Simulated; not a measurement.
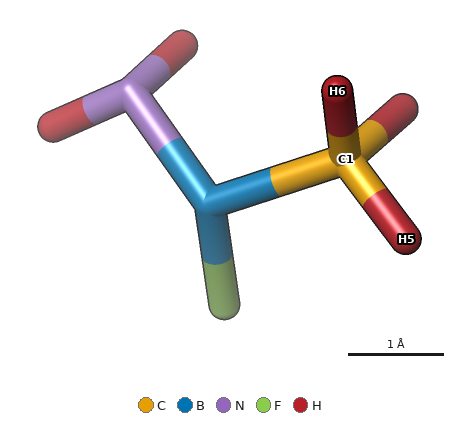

Figure 1. The input geometry (stick view, seen at a tilt; atoms are numbered from 1 in the order of the input). Bond lengths as drawn: B–C 1.61 Å, B–F 1.45 Å, B–N 1.51 Å, C–H 1.11 to 1.13 Å and H–N 1.02 to 1.04 Å.

# Run report: CH$_{5}$BFN (charge −1), single-point calculation

System: CH$_{5}$BFN, charge −1, multiplicity 2.
Method: r2SCAN/def2-SVP, UKS.

The geometry was optimised with r2SCAN/def2-SVP.

### Input file
```yaml
basis:
  gaussian: {orbitals: def2-SVP}
crystal:
  periodic: [false, false, false]
  atoms:
    - {symbol: C, position_ang: [-0.274571, 1.014051, -0.531712]}
    - {symbol: B, position_ang: [0.564769, -0.347765, -0.318828]}
    - {symbol: "N", position_ang: [0.604646, -0.774826, 1.132728]}
    - {symbol: F, position_ang: [0.110389, -1.387334, -1.222535]}
    - {symbol: H, position_ang: [-0.336948, 1.333390, -1.589574]}
    - {symbol: H, position_ang: [0.128126, 1.863094, 0.050848]}
    - {symbol: H, position_ang: [-1.339934, 0.880514, -0.189825]}
    - {symbol: H, position_ang: [1.006872, -1.714664, 1.190120]}
    - {symbol: H, position_ang: [-0.374849, -0.912761, 1.461577]}
total_charge: -1
magnetization: {spin_polarized: true, initial_magnetization: 1}
hamiltonian: {xc: {name: r2SCAN}}
```

Launch command:
```bash
dft run input.yaml --threads 1 --pin off --max-ram 3480MiB --events-out events.jsonl --progress --plain --runs-dir runs
```

### The program's output
```
Functional definition: r2SCAN
  name "r2SCAN"
  parameter k0 = 0.174
  parameter k1 = 0.065
  parameter a1 = 4.9479
  exchange = r2scan_x(k0 = k0, k1 = k1, a1 = a1)
  correlation = r2scan_c
922 factors; their error is unknown
mean field evaluation 1: about -5989.3025 eV, gradient 3.5e1 eV
mean field evaluation 2: about -5980.6190 eV, gradient 5.6e1 eV
mean field evaluation 4: about -5995.0156 eV, gradient 2.9e0 eV
mean field evaluation 8: about -5995.0151 eV, gradient 5.1e-2 eV
mean field evaluation 16: about -5995.0151 eV, gradient 4.8e-5 eV
mean field -5995.01511353 eV, -220.3127418552 hartree, gradient 4.8e-5 eV, S^2 0.753897; 0 other end points of the search recorded, 0 dependent functions left out
reference -5995.01512432 eV, -220.3127422517 hartree; 17, 16 occupied and 64, 65 virtual orbitals, 922 factors
Total energy: -5995.01512432 eV, -220.3127422517 hartree
```

### Key numbers

```csv
quantity,value
outcome,converged
total energy,−220.312742 hartree
basis functions,81
⟨S²⟩,0.754
SCF solution under orbital rotations,stable
hardware,"1 thread of Arm Neoverse V2, 112 GiB of memory available, shared host"
wall time,5.4 s
peak memory,0.16 GiB
```
